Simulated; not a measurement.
# Bands of 1T-CdCl₂ 5 layers along high-symmetry lines in an electric field

1T-CdCl₂ 5 layers, a = 3.853 Å in the plane. A PBE calculation by the program (a plane-wave cutoff of 420 eV and 12 × 12 × 1 k-points). The field stands at right angles to the layer. Each panel has its zero at its own valence-band top.

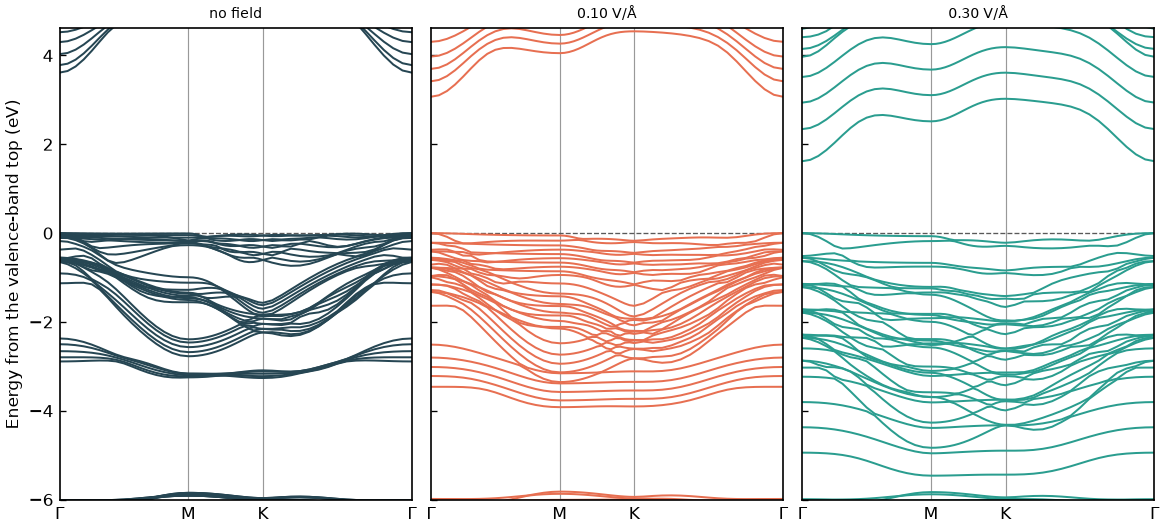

```
   field  gap on the path (eV)  smallest vertical gap (eV)  valence top  conduction bottom
no field                  3.61                        3.61            Γ                  Γ
0.10 V/Å                  3.07                        3.07            Γ                  Γ
0.30 V/Å                  1.62                        1.62            Γ                  Γ
```

The gap on this path is largest with no field, 3.61 eV, and smallest with 0.30 V/Å, 1.62 eV. Gaps from PBE tend to fall short of measured ones, often by a third or more. The run leaves out spin–orbit coupling, which splits some of these bands by up to a few tenths of an eV.

Run times and hardware (PBE-D3(BJ), CdCl2, 15 atoms, k-mesh 12×12×1, cutoff 420 eV), all on 4 threads of Arm Neoverse N1, shared host:

| run | runs | wall time |
| --- | --- | --- |
| SCF, bands and DOS | 1 | 2.8 min |
| SCF and bands | 2 | 2.9 to 3.1 min each |
